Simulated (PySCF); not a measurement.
# Spin–spin coupling calculation, with input and output: C6H7N

C6H7N, computed with HSE06/6-31G indirect spin-spin coupling, non-relativistic, gas phase (PySCF 2.14.0).

The geometry comes from this level: GFN2-xTB. It belongs to a series of runs on one base structure; here: HSE06/6-31G; damp 0.1; aux def2-qzvpp-jkfit.

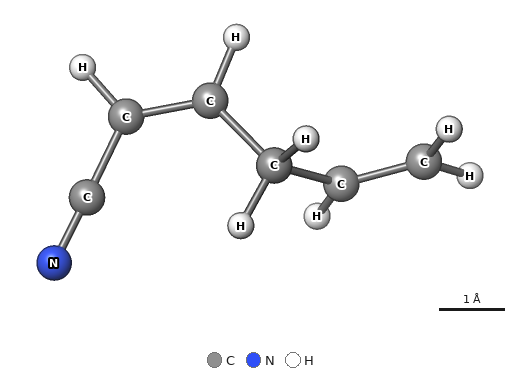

Figure 1. The input geometry (ball-and-stick view, seen on its broad side). Bond lengths as drawn: C–C 1.32 to 1.50 Å, C–H 1.08 to 1.09 Å and C–N 1.15 Å.

The input:
```
{"job": {"kind": "j", "xc": "HSE06", "basis": "6-31G", "scf": {"damp": 0.1, "aux": "def2-qzvpp-jkfit"}}, "charge": 0, "multiplicity": 1}
C      2.470020     0.318075     0.492293
C      1.417027    -0.072027    -0.199290
C      0.072232    -0.368496     0.402904
C     -0.916912     0.652211    -0.057982
C     -1.981137     0.392791    -0.818498
C     -2.310895    -0.901221    -1.266148
N     -2.591208    -1.948408    -1.642110
H      2.434263     0.436016     1.563267
H      3.415738     0.525505     0.021837
H      1.470848    -0.183597    -1.274109
H     -0.255017    -1.367553     0.104062
H      0.147568    -0.327823     1.492874
H     -0.711428     1.671152     0.243165
H     -2.661776     1.172902    -1.134212
```

The first line tells a small driver script what to run in PySCF; the rest is the geometry in Å.

Run as:
```bash
OMP_NUM_THREADS=1 python <driver script> task.json out
```

The program's output:
```
damping 0.10 in the first 6 cycles
final grid: 115848 points
cycle   1  E = -287.0806249095  dE =  9.689e-01  |g| = 4.507e-01  |ddm| = 3.724e+00
cycle   2  E = -286.9867517719  dE =  9.387e-02  |g| = 7.978e-01  |ddm| = 1.235e+00
cycle   3  E = -286.5615991865  dE =  4.252e-01  |g| = 1.558e+00  |ddm| = 1.942e+00
cycle   4  E = -282.3836269678  dE =  4.178e+00  |g| = 3.106e+00  |ddm| = 4.043e+00
cycle   5  E = -262.7015848851  dE =  1.968e+01  |g| = 6.555e+00  |ddm| = 3.969e+01
cycle   6  E = -228.4129549273  dE =  3.429e+01  |g| = 7.748e+00  |ddm| = 4.690e+01
cycle   7  E = -210.0262946355  dE =  1.839e+01  |g| = 6.863e+00  |ddm| = 3.621e+01
cycle   8  E = -242.3244029477  dE = -3.230e+01  |g| = 8.306e+00  |ddm| = 4.602e+01
cycle   9  E = -274.8915249894  dE = -3.257e+01  |g| = 5.363e+00  |ddm| = 4.396e+01
cycle  10  E = -286.3066698091  dE = -1.142e+01  |g| = 1.711e+00  |ddm| = 1.998e+01
cycle  11  E = -286.4594486494  dE = -1.528e-01  |g| = 1.612e+00  |ddm| = 3.151e+00
cycle  12  E = -287.0771621878  dE = -6.177e-01  |g| = 4.371e-01  |ddm| = 2.326e+00
cycle  13  E = -287.1137618084  dE = -3.660e-02  |g| = 2.900e-01  |ddm| = 7.783e-01
cycle  14  E = -287.1336239783  dE = -1.986e-02  |g| = 1.026e-01  |ddm| = 2.400e-01
cycle  15  E = -287.1360049766  dE = -2.381e-03  |g| = 3.657e-02  |ddm| = 1.112e-01
cycle  16  E = -287.1363138120  dE = -3.088e-04  |g| = 6.807e-03  |ddm| = 3.182e-02
cycle  17  E = -287.1363247850  dE = -1.097e-05  |g| = 2.909e-03  |ddm| = 9.285e-03
cycle  18  E = -287.1363269701  dE = -2.185e-06  |g| = 6.636e-04  |ddm| = 3.117e-03
cycle  19  E = -287.1363270966  dE = -1.264e-07  |g| = 1.087e-04  |ddm| = 9.708e-04
cycle  20  E = -287.1363270996  dE = -3.032e-09  |g| = 2.835e-05  |ddm| = 1.293e-04
cycle  21  E = -287.1363270998  dE = -2.052e-10  |g| = 6.285e-06  |ddm| = 4.392e-05
converged SCF energy = -287.1363270998

Indirect spin-spin couplings (Hz)
  i      j    bonds     total        FC       PSO       DSO        SD
  0 C    1 C    1     85.429    93.654    -8.375     0.151         -
  0 C    2 C    2     -2.640    -2.290    -0.309    -0.041         -
  0 C    3 C    3      5.808     5.778     0.067    -0.037         -
  0 C    4 C    4      0.350     0.367     0.041    -0.059         -
  0 C    7 H    1    163.206   162.186     0.308     0.712         -
  0 C    8 H    1    165.096   164.105     0.322     0.670         -
  0 C    9 H    2     -5.773    -3.888    -1.348    -0.536         -
  0 C   10 H    3      9.281     9.603     0.072    -0.394         -
  0 C   11 H    3      6.294     6.587    -0.319     0.026         -
  0 C   12 H    4     -0.342    -0.335     0.024    -0.030         -
  1 C    2 C    1     51.085    51.728    -0.868     0.225         -
  1 C    3 C    2    -10.459   -10.325    -0.179     0.046         -
  1 C    4 C    3      5.883     5.842     0.070    -0.029         -
  1 C    5 C    4     -2.012    -2.016     0.000     0.004         -
  1 C    6 N    5     -0.518    -0.510     0.019     0.009    -0.036
  1 C    7 H    2     -9.005    -6.919    -1.579    -0.507         -
  1 C    8 H    2     -7.441    -5.435    -1.478    -0.529         -
  1 C    9 H    1    165.815   164.746     0.118     0.950         -
  1 C   10 H    2    -10.789   -10.773     0.041    -0.057         -
  1 C   11 H    2     -8.881    -8.614    -0.158    -0.109         -
  1 C   12 H    3      3.006     2.915     0.040     0.051         -
  1 C   13 H    4     -2.555    -2.429     0.112    -0.237         -
  2 C    3 C    1     52.108    53.204    -1.326     0.230         -
  2 C    4 C    2     -2.738    -2.373    -0.345    -0.020         -
  2 C    5 C    3      4.205     4.225    -0.068     0.049         -
  2 C    6 N    4      0.283     0.290    -0.019     0.009     0.003
  2 C    7 H    3      8.189     8.321    -0.149     0.016         -
  2 C    8 H    3     11.586    11.964     0.086    -0.464         -
  2 C    9 H    2      2.557     2.683     0.055    -0.181         -
  2 C   10 H    1    155.077   153.208     0.835     1.034         -
  2 C   11 H    1    152.366   150.434     0.926     1.006         -
  2 C   12 H    2      0.542     0.761    -0.028    -0.192         -
  2 C   13 H    3      8.714     9.071     0.096    -0.453         -
  3 C    4 C    1     92.908   100.796    -8.098     0.210         -
  3 C    5 C    2     -8.182    -8.400     0.220    -0.002         -
  3 C    6 N    3     -3.686    -3.232     0.576     0.037    -1.066
  3 C    7 H    4     -2.495    -2.417     0.010    -0.088         -
  3 C    8 H    4     -2.681    -2.535     0.092    -0.239         -
  3 C    9 H    3      2.712     2.605     0.058     0.049         -
  3 C   10 H    2     -7.503    -7.159    -0.269    -0.075         -
  3 C   11 H    2    -11.665   -11.587    -0.019    -0.058         -
  3 C   12 H    1    169.859   169.128    -0.222     0.953         -
  3 C   13 H    2    -10.408    -8.638    -1.332    -0.439         -
  4 C    5 C    1     97.407    99.273    -2.133     0.267         -
  4 C    6 N    2      6.120     4.938     0.384     0.065     0.733
  4 C    8 H    5      0.174     0.289     0.099    -0.214         -
  4 C    9 H    4     -0.395    -0.417     0.028    -0.006         -
  4 C   10 H    3      5.611     5.871    -0.333     0.072         -
  4 C   11 H    3     10.760    11.019     0.084    -0.343         -
  4 C   12 H    2     -4.447    -2.810    -1.257    -0.380         -
  4 C   13 H    1    175.088   173.572     0.569     0.947         -
  5 C    6 N    1    -16.733   -12.692     1.167    -0.037    -5.171
  5 C    9 H    5      0.160     0.101    -0.049     0.107         -
  5 C   11 H    4     -3.410    -3.320     0.052    -0.143         -
  5 C   12 H    3     14.897    15.139     0.187    -0.429         -
  5 C   13 H    2     -3.128    -2.795    -0.175    -0.158         -
  6 N   11 H    5     -0.786    -0.895     0.008     0.089     0.012
  6 N   12 H    4      1.014     0.663     0.047     0.177     0.127
  6 N   13 H    3     -2.713    -2.775    -0.241     0.207     0.096
  7 H    8 H    2     -7.515    -5.597     1.463    -3.381         -
  7 H    9 H    3     16.563    19.231     0.596    -3.264         -
  7 H   10 H    4     -3.954    -3.166     0.391    -1.178         -
  7 H   13 H    6     -0.449     0.028     0.317    -0.794         -
  8 H    9 H    3     11.935    12.804    -0.208    -0.661         -
  8 H   10 H    4     -3.675    -2.636     0.536    -1.576         -
  8 H   11 H    4     -1.562    -0.402     0.496    -1.656         -
  8 H   12 H    5     -0.270     0.188     0.234    -0.692         -
  8 H   13 H    6     -0.488     0.003     0.307    -0.798         -
  9 H   10 H    3      5.045     5.173     0.093    -0.220         -
  9 H   11 H    3      9.287    11.019     1.052    -2.784         -
  9 H   12 H    4     -0.673    -0.286     0.297    -0.684         -
  9 H   13 H    5     -0.228     0.180     0.286    -0.695         -
 10 H   11 H    2    -18.792   -17.752     0.869    -1.908         -
 10 H   12 H    3     10.251    11.986     1.001    -2.736         -
 10 H   13 H    4     -1.670    -0.546     0.604    -1.728         -
 11 H   12 H    3      5.537     5.744     0.150    -0.357         -
 11 H   13 H    4     -4.295    -3.320     0.603    -1.579         -
 12 H   13 H    3     13.149    13.704    -0.127    -0.429         -
```

Summary:

| quantity | value |
| --- | --- |
| outcome | converged |
| total energy | −287.136327 hartree |
| HOMO | −7.21 eV |
| LUMO | −1.53 eV |
| dipole moment | 4.05 D |
| hardware | 1 CPU thread, shared host |
| wall time | 22 s |
| peak memory | 0.51 GiB |

Notes:

Settings chosen away from the usual ones: HSE06/6-31G; damp 0.1; aux def2-qzvpp-jkfit.

Hardware: one thread of Arm Neoverse V1. The machine was shared with other jobs.
